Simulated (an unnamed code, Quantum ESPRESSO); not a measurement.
# Work function of Ir(100), 5 layers, one monolayer of Au on hollow sites, part 3 of 9

Aim: the work function of each face of Ir(100), 5 layers, one monolayer of Au on hollow sites, and how it moves with functional, pseudopotentials and boundary condition.

Quantum ESPRESSO 7.5; plane-wave DFT, PBE, GBRV ultrasoft pseudopotentials; geometry and cross-check by the unnamed code with PAW datasets.

So far. Step 4 (Potential by pp.x): The vacuum is flat to 0.1 meV/Å, so its level is well defined. Inside the slab the curve depends on the local part of the pseudopotentials; only the vacuum level has a meaning of its own. Step 5 (Planar and running averages): Where the running mean is not flat inside, average.x's window, rounded to the grid, doesn't match the spacings there.

### 6. Valence density

plot_num = 0 writes the valence density.

The input, rho.in:

```
&inputpp
  prefix = 'scf'
  outdir = './out'
  filplot = 'rho.dat'
  plot_num = 0
/
```

Run with:

```sh
$ OMP_NUM_THREADS=1 mpirun -n 4 pp.x -in rho.in > rho.out
```

The program printed:

```text
[banner, memory and clock lines left out]
Program POST-PROC v.7.5 starts

          URL

     ./out/scf.save/

     IMPORTANT: XC functional enforced from input :
     Exchange-correlation= PBE
                           (   1   4   3   4   0   0   0)
     Any further DFT definition will be discarded
     Please, verify this is what you really want

     Check: negative core charge=   -0.000003

     negative rho (up, down):  1.552E+00 0.000E+00

     Adding external electric field

     Computed dipole along edir(3) :
        Dipole                0.0254 Ry au,          0.0646 Debye
        Dipole field          0.0002 Ry au,

        Potential amp.       -0.0233 Ry
        Total length         48.4012 bohr

     Calling punch_plot, plot_num =   0
     Writing data to file  rho.dat
     Message from routine chdens:
     namelist plot not found or invalid, exiting
```

Numbers from this step:

- electrons by integration: 86.00 e

The valence density, planar mean oscillates, so the rows of the table below give means over windows of 2 Å about each position, cut where the curve ends. Its maxima inside the range that stand out by 2 % of the span (Å: e/Å³): 8.0: 1.48, 8.6: 1.52, 10.0: 1.52, 10.4: 1.52, 11.9: 1.53, 12.3: 1.51, 13.9: 1.52, 14.3: 1.52, 15.8: 1.52, 16.2: 1.51, 18.1: 1.09. Its minima: 8.3: 1.36, 9.2: 0.502, 10.2: 1.37, 11.2: 0.502, 12.1: 1.37, 13.1: 0.455, 14.1: 1.37, 15.0: 0.544, 16.0: 1.37, 17.1: 0.315.

Mean over planes. Table of valence density, planar mean by z; means over each step:

```csv
z (Å),"valence density, planar mean (e/Å³)"
4,7.0e-5
6,0.0160
8,0.930
10,1.04
12,1.03
14,1.03
16,1.02
18,0.709
20,0.0552
22,1.8e-4
24,0
```

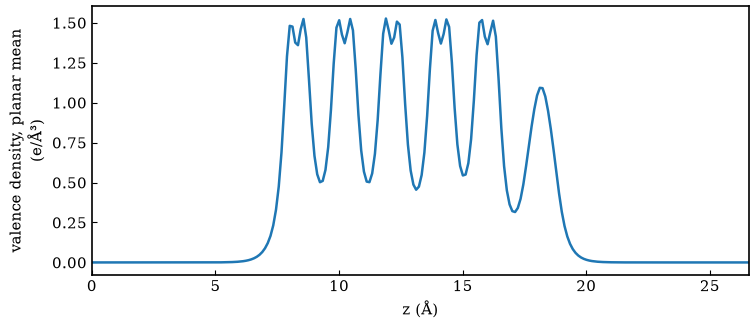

Valence density, planar mean against z.

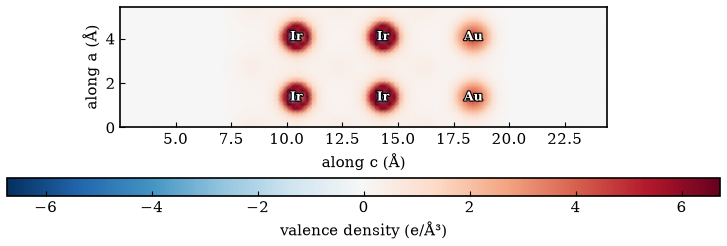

Valence density in the ca plane at fractional y = 0.500, with atoms of Ir and Au within 0.2 Å of it. It is the smooth field of the valence electrons, not physical close to the nuclei. The far vacuum is left out of the map.

The density integrates to 86.000 electrons, as the 86 of the input ask.

### 7. Projected density of states

Projections on atomic orbitals tell which layers and orbitals hold the states near the zero of energy.

The input, pdos.in:

```
&projwfc
  prefix = 'scf'
  outdir = './out'
  filpdos = 'pdos'
  Emin = -0.738
  Emax = 11.262
  DeltaE = 0.1
  ngauss = 0
  degauss = 0.01
/
```

Run with:

```sh
$ OMP_NUM_THREADS=1 mpirun -n 4 projwfc.x -in pdos.in > pdos.out
```

The program printed:

```text
[banner, memory and clock lines left out]
Program PROJWFC v.7.5 starts

          URL

     ./out/scf.save/

     IMPORTANT: XC functional enforced from input :
     Exchange-correlation= PBE
                           (   1   4   3   4   0   0   0)
     Any further DFT definition will be discarded
     Please, verify this is what you really want

     Check: negative core charge=   -0.000003

     negative rho (up, down):  1.552E+00 0.000E+00

     Adding external electric field

     Computed dipole along edir(3) :
        Dipole                0.0254 Ry au,          0.0646 Debye
        Dipole field          0.0002 Ry au,

        Potential amp.       -0.0233 Ry
        Total length         48.4012 bohr

     Gaussian broadening (read from input): ngauss,degauss=   0    0.010000

     Calling projwave ....
     one sub-group per band group will be used

     linear algebra parallelized on   4 procs

  Problem Sizes
  natomwfc =           69
  nx       =           35
  nbnd     =           52
  nkstot   =           52
  npwx     =         1446
  nkb      =          130

     Atomic states used for projection
     (read from pseudopotential files):

     state #   1: atom   1 (Ir ), wfc  1 (l=1 m= 1)
     state #   2: atom   1 (Ir ), wfc  1 (l=1 m= 2)
     state #   3: atom   1 (Ir ), wfc  1 (l=1 m= 3)
     state #   4: atom   1 (Ir ), wfc  2 (l=2 m= 1)
     state #   5: atom   1 (Ir ), wfc  2 (l=2 m= 2)
     state #   6: atom   1 (Ir ), wfc  2 (l=2 m= 3)
     state #   7: atom   1 (Ir ), wfc  2 (l=2 m= 4)
     state #   8: atom   1 (Ir ), wfc  2 (l=2 m= 5)
     state #   9: atom   1 (Ir ), wfc  3 (l=0 m= 1)
     state #  10: atom   1 (Ir ), wfc  4 (l=1 m= 1)
     state #  11: atom   1 (Ir ), wfc  4 (l=1 m= 2)
     state #  12: atom   1 (Ir ), wfc  4 (l=1 m= 3)
     state #  13: atom   2 (Ir ), wfc  1 (l=1 m= 1)
     state #  14: atom   2 (Ir ), wfc  1 (l=1 m= 2)
     state #  15: atom   2 (Ir ), wfc  1 (l=1 m= 3)
     state #  16: atom   2 (Ir ), wfc  2 (l=2 m= 1)
     state #  17: atom   2 (Ir ), wfc  2 (l=2 m= 2)
     state #  18: atom   2 (Ir ), wfc  2 (l=2 m= 3)
     state #  19: atom   2 (Ir ), wfc  2 (l=2 m= 4)
     state #  20: atom   2 (Ir ), wfc  2 (l=2 m= 5)
     state #  21: atom   2 (Ir ), wfc  3 (l=0 m= 1)
     state #  22: atom   2 (Ir ), wfc  4 (l=1 m= 1)
     state #  23: atom   2 (Ir ), wfc  4 (l=1 m= 2)
     state #  24: atom   2 (Ir ), wfc  4 (l=1 m= 3)
     state #  25: atom   3 (Ir ), wfc  1 (l=1 m= 1)
     state #  26: atom   3 (Ir ), wfc  1 (l=1 m= 2)
     state #  27: atom   3 (Ir ), wfc  1 (l=1 m= 3)
     state #  28: atom   3 (Ir ), wfc  2 (l=2 m= 1)
     state #  29: atom   3 (Ir ), wfc  2 (l=2 m= 2)
     state #  30: atom   3 (Ir ), wfc  2 (l=2 m= 3)
     state #  31: atom   3 (Ir ), wfc  2 (l=2 m= 4)
     state #  32: atom   3 (Ir ), wfc  2 (l=2 m= 5)
     state #  33: atom   3 (Ir ), wfc  3 (l=0 m= 1)
     state #  34: atom   3 (Ir ), wfc  4 (l=1 m= 1)
     state #  35: atom   3 (Ir ), wfc  4 (l=1 m= 2)
     state #  36: atom   3 (Ir ), wfc  4 (l=1 m= 3)
     state #  37: atom   4 (Ir ), wfc  1 (l=1 m= 1)
     state #  38: atom   4 (Ir ), wfc  1 (l=1 m= 2)
     state #  39: atom   4 (Ir ), wfc  1 (l=1 m= 3)
     state #  40: atom   4 (Ir ), wfc  2 (l=2 m= 1)
     state #  41: atom   4 (Ir ), wfc  2 (l=2 m= 2)
     state #  42: atom   4 (Ir ), wfc  2 (l=2 m= 3)
     state #  43: atom   4 (Ir ), wfc  2 (l=2 m= 4)
     state #  44: atom   4 (Ir ), wfc  2 (l=2 m= 5)
     state #  45: atom   4 (Ir ), wfc  3 (l=0 m= 1)
     state #  46: atom   4 (Ir ), wfc  4 (l=1 m= 1)
     state #  47: atom   4 (Ir ), wfc  4 (l=1 m= 2)
     state #  48: atom   4 (Ir ), wfc  4 (l=1 m= 3)
     state #  49: atom   5 (Ir ), wfc  1 (l=1 m= 1)
     state #  50: atom   5 (Ir ), wfc  1 (l=1 m= 2)
     state #  51: atom   5 (Ir ), wfc  1 (l=1 m= 3)
     state #  52: atom   5 (Ir ), wfc  2 (l=2 m= 1)
     state #  53: atom   5 (Ir ), wfc  2 (l=2 m= 2)
     state #  54: atom   5 (Ir ), wfc  2 (l=2 m= 3)
     state #  55: atom   5 (Ir ), wfc  2 (l=2 m= 4)
     state #  56: atom   5 (Ir ), wfc  2 (l=2 m= 5)
     state #  57: atom   5 (Ir ), wfc  3 (l=0 m= 1)
     state #  58: atom   5 (Ir ), wfc  4 (l=1 m= 1)
     state #  59: atom   5 (Ir ), wfc  4 (l=1 m= 2)
     state #  60: atom   5 (Ir ), wfc  4 (l=1 m= 3)
     state #  61: atom   6 (Au ), wfc  1 (l=2 m= 1)
     state #  62: atom   6 (Au ), wfc  1 (l=2 m= 2)
     state #  63: atom   6 (Au ), wfc  1 (l=2 m= 3)
     state #  64: atom   6 (Au ), wfc  1 (l=2 m= 4)
     state #  65: atom   6 (Au ), wfc  1 (l=2 m= 5)
     state #  66: atom   6 (Au ), wfc  2 (l=0 m= 1)
     state #  67: atom   6 (Au ), wfc  3 (l=1 m= 1)
     state #  68: atom   6 (Au ), wfc  3 (l=1 m= 2)
     state #  69: atom   6 (Au ), wfc  3 (l=1 m= 3)

[... projections of each state ...]
Lowdin Charges:

     Atom #   1: total charge =  14.9770, s =  0.4225,
     Atom #   1: total charge =  14.9770, p =  6.8331, pz=  2.1997, px=  2.3167, py=  2.3167,
     Atom #   1: total charge =  14.9770, d =  7.7214, dz2=  1.6617, dxz=  1.5230, dyz=  1.5230, dx2-y2=  1.4905, dxy=  1.5233,
     Atom #   2: total charge =  14.9927, s =  0.3289,
     Atom #   2: total charge =  14.9927, p =  7.0376, pz=  2.3675, px=  2.3350, py=  2.3350,
     Atom #   2: total charge =  14.9927, d =  7.6262, dz2=  1.6423, dxz=  1.4375, dyz=  1.4375, dx2-y2=  1.4913, dxy=  1.6176,
     Atom #   3: total charge =  14.9944, s =  0.3262,
     Atom #   3: total charge =  14.9944, p =  7.0084, pz=  2.3419, px=  2.3332, py=  2.3332,
     Atom #   3: total charge =  14.9944, d =  7.6599, dz2=  1.6191, dxz=  1.4695, dyz=  1.4695, dx2-y2=  1.4469, dxy=  1.6547,
     Atom #   4: total charge =  14.9614, s =  0.3228,
     Atom #   4: total charge =  14.9614, p =  7.0172, pz=  2.3442, px=  2.3365, py=  2.3365,
     Atom #   4: total charge =  14.9614, d =  7.6214, dz2=  1.6490, dxz=  1.4450, dyz=  1.4450, dx2-y2=  1.4895, dxy=  1.5929,
     Atom #   5: total charge =  15.1056, s =  0.3349,
     Atom #   5: total charge =  15.1056, p =  7.0243, pz=  2.3617, px=  2.3313, py=  2.3313,
     Atom #   5: total charge =  15.1056, d =  7.7464, dz2=  1.6698, dxz=  1.4857, dyz=  1.4857, dx2-y2=  1.4939, dxy=  1.6114,
     Atom #   6: total charge =  10.8924, s =  0.5095,
     Atom #   6: total charge =  10.8924, p =  0.7820, pz=  0.1565, px=  0.3128, py=  0.3128,
     Atom #   6: total charge =  10.8924, d =  9.6009, dz2=  1.9518, dxz=  1.9134, dyz=  1.9134, dx2-y2=  1.8759, dxy=  1.9464,
     Spilling Parameter:   0.0009
```

Read from the output:

| Property | Result |
| --- | --- |
| spilling of the projection | 9.00e-4 |

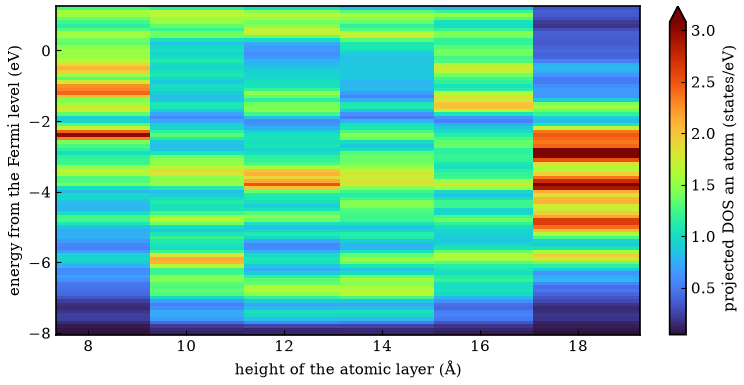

Projected DOS an atom over height of the atomic layer and energy from the Fermi level. Columns are the atomic layers from the bottom up.

The atomic orbitals miss 0.1 % of the occupied states; for empty states the projections can miss much more.

### 8. Ground state, with startingpot = atomic

A first try, with the settings that serve most slabs.

The input, esm.try.in:

```
&control
  prefix = 'esm'
  outdir = './out'
  pseudo_dir = './pseudo'
  calculation = 'scf'
  tprnfor = .true.
/
&system
  ibrav = 0
  nat = 6
  ntyp = 2
  ecutwfc = 40
  ecutrho = 200
  occupations = 'smearing'
  smearing = 'mv'
  degauss = 0.02
  assume_isolated = 'esm'
  esm_bc = 'bc1'
/
&electrons
  conv_thr = 1e-07
  mixing_beta = 0.4
  electron_maxstep = 120
  mixing_mode = 'local-TF'
/
ATOMIC_SPECIES
  Ir  192.2170  ir_pbe_v1.2.uspp.F.UPF
  Au  196.9666  au_pbe_v1.uspp.F.UPF
CELL_PARAMETERS angstrom
  2.71529003980000 0.00000000000000 0.00000000000000
  0.00000000000000 2.71529003980000 0.00000000000000
  0.00000000000000 0.00000000000000 26.68000000000000
ATOMIC_POSITIONS crystal
  Ir  0.000000000000 0.000000000000 -0.185124392505
  Ir  0.500000000000 0.500000000000 -0.113160374505
  Ir  0.000000000000 0.000000000000 -0.041196356505
  Ir  0.500000000000 0.500000000000 0.033111199762
  Ir  0.000000000000 -0.000000000000 0.103032198868
  Au  0.500000000000 0.500000000000 0.185124392505
K_POINTS automatic
  10 10 1 0 0 0
```

Run with:

```sh
$ OMP_NUM_THREADS=1 mpirun -n 4 pw.x -nk 4 -in esm.try.in > esm.try.out
```

The program printed:

```text
[banner, memory and clock lines left out]
Program PWSCF v.7.5 starts

          URL

     Message from routine setup:
     using ibrav=0 with symmetry is DISCOURAGED, use correct ibrav instead

     G-vector sticks info

     bravais-lattice index     =            0
     lattice parameter (alat)  =       5.1312  a.u.
     unit-cell volume          =    1327.4399 (a.u.)^3
     number of atoms/cell      =            6
     number of atomic types    =            2
     number of electrons       =        86.00
     number of Kohn-Sham states=           52
     kinetic-energy cutoff     =      40.0000  Ry
     charge density cutoff     =     200.0000  Ry
     scf convergence threshold =      1.0E-07
     mixing beta               =       0.4000
     number of iterations used =            8  local-TF  mixing
     Exchange-correlation= SLA  PW   PBE  PBE
                           (   1   4   3   4   0   0   0)

     Effective Screening Medium Method
     Boundary Conditions: Vacuum-Slab-Vacuum
     total charge in unit cell        =   0.0000
     grid points for fit at edges     =        4

     celldm(1)=   5.131155  celldm(2)=   0.000000  celldm(3)=   0.000000
     celldm(4)=   0.000000  celldm(5)=   0.000000  celldm(6)=   0.000000

     crystal axes: (cart. coord. in units of alat)
               a(1) = (   1.000000   0.000000   0.000000 )
               a(2) = (   0.000000   1.000000   0.000000 )
               a(3) = (   0.000000   0.000000   9.825838 )

     reciprocal axes: (cart. coord. in units 2 pi/alat)
               b(1) = (  1.000000  0.000000  0.000000 )
               b(2) = (  0.000000  1.000000  0.000000 )
               b(3) = (  0.000000  0.000000  0.101772 )

     PseudoPot. # 1 for Ir read from file:
     ./pseudo/ir_pbe_v1.2.uspp.F.UPF
     Pseudo is Ultrasoft + core correction, Zval = 15.0
     Generated by new atomic code, or converted to UPF format
     Using radial grid of  983 points,  7 beta functions with:
                l(1) =   0
                l(2) =   0
                l(3) =   1
                l(4) =   1
                l(5) =   1
                l(6) =   2
                l(7) =   2
     Q(r) pseudized with  8 coefficients,  rinner =    1.400   1.400   1.400
                                                       1.400   1.400

     PseudoPot. # 2 for Au read from file:
     ./pseudo/au_pbe_v1.uspp.F.UPF
     Pseudo is Ultrasoft + core correction, Zval = 11.0
     Generated by new atomic code, or converted to UPF format
     Using radial grid of  985 points,  7 beta functions with:
                l(1) =   0
                l(2) =   0
                l(3) =   1
                l(4) =   1
                l(5) =   2
                l(6) =   2
                l(7) =   3
     Q(r) pseudized with  6 coefficients,  rinner =    1.900   1.900   1.900
[...]
Davidson diagonalization with overlap
     c_bands:  3 eigenvalues not converged
     c_bands:  1 eigenvalues not converged
     c_bands:  4 eigenvalues not converged
     ethr =  1.00E-02,  avg # of iterations = 40.5

     negative rho (up, down):  5.754E+01 0.000E+00

     total energy              =  -14794.50507235 Ry
     estimated scf accuracy    <   20392.83839815 Ry

     iteration # 23     ecut=    40.00 Ry     beta= 0.40
     Davidson diagonalization with overlap
     c_bands:  3 eigenvalues not converged
     c_bands:  1 eigenvalues not converged
     c_bands:  1 eigenvalues not converged
     ethr =  1.00E-02,  avg # of iterations = 20.0

     negative rho (up, down):  7.276E+01 0.000E+00

     total energy              =  -18377.03626066 Ry
     estimated scf accuracy    <   20883.00566481 Ry

     iteration # 24     ecut=    40.00 Ry     beta= 0.40
     Davidson diagonalization with overlap
     c_bands:  3 eigenvalues not converged
     c_bands:  1 eigenvalues not converged
     c_bands:  4 eigenvalues not converged
     c_bands:  3 eigenvalues not converged
     ethr =  1.00E-02,  avg # of iterations = 16.4

     negative rho (up, down):  7.148E+01 0.000E+00

     total energy              =  -19521.09163368 Ry
     estimated scf accuracy    <   21025.26898325 Ry

     iteration # 25     ecut=    40.00 Ry     beta= 0.40
     Davidson diagonalization with overlap
     c_bands:  4 eigenvalues not converged
     c_bands:  4 eigenvalues not converged
     ethr =  1.00E-02,  avg # of iterations = 31.8

     negative rho (up, down):  6.933E+01 0.000E+00

     total energy              =  -22343.85920907 Ry
     estimated scf accuracy    <   22301.28622063 Ry

     iteration # 26     ecut=    40.00 Ry     beta= 0.40
     Davidson diagonalization with overlap
     c_bands:  5 eigenvalues not converged
     c_bands:  1 eigenvalues not converged
     c_bands:  1 eigenvalues not converged
     c_bands:  1 eigenvalues not converged
     ethr =  1.00E-02,  avg # of iterations = 47.2

     negative rho (up, down):  4.293E+01 0.000E+00

     total energy              =   -4954.77424271 Ry
     estimated scf accuracy    <   21548.29551192 Ry

     iteration # 27     ecut=    40.00 Ry     beta= 0.40
     Davidson diagonalization with overlap
     c_bands:  5 eigenvalues not converged
     c_bands:  2 eigenvalues not converged
     c_bands:  2 eigenvalues not converged
     c_bands:  2 eigenvalues not converged
     ethr =  1.00E-02,  avg # of iterations = 64.2

     negative rho (up, down):  1.515E+02 0.000E+00

     total energy              =  -18034.32627379 Ry
     estimated scf accuracy    <   22138.20944338 Ry

     iteration # 28     ecut=    40.00 Ry     beta= 0.40
     Davidson diagonalization with overlap
     c_bands:  2 eigenvalues not converged
     c_bands:  2 eigenvalues not converged
     ethr =  1.00E-02,  avg # of iterations = 61.7

     negative rho (up, down):  1.685E+02 0.000E+00

     total energy              =    3252.59570710 Ry
     estimated scf accuracy    <   19370.50912137 Ry

     iteration # 29     ecut=    40.00 Ry     beta= 0.40
     Davidson diagonalization with overlap
     c_bands:  4 eigenvalues not converged
     c_bands:  4 eigenvalues not converged
     c_bands:  8 eigenvalues not converged
     c_bands:  6 eigenvalues not converged
[MPI's abort notice left out]

"abort". This may have caused other processes in the application to be
terminated by signals sent by prterun (as reported here).
```

This try failed: “exit 1”.

The message is a late symptom: the SCF loop had diverged, with an estimated accuracy of 1.94e+04 Ry in its last cycle.

(Continued in part 4 of 9.)

[Logs are printed without paths, hosts, clocks, repeated set-up lines and the standing remarks that a program may print on its own settings, such as how far it seeks lower states.]

[Hosts, paths, dates, database ids (printed as entryN), source tags and the programs' standing remarks are cut or masked in the printed files.]

[Maps of the electrostatic potential energy from the unnamed code leave out the sawtooth potential of an applied field or a dipole correction, so their vacuum need not be flat; planar profiles and work functions include it.]
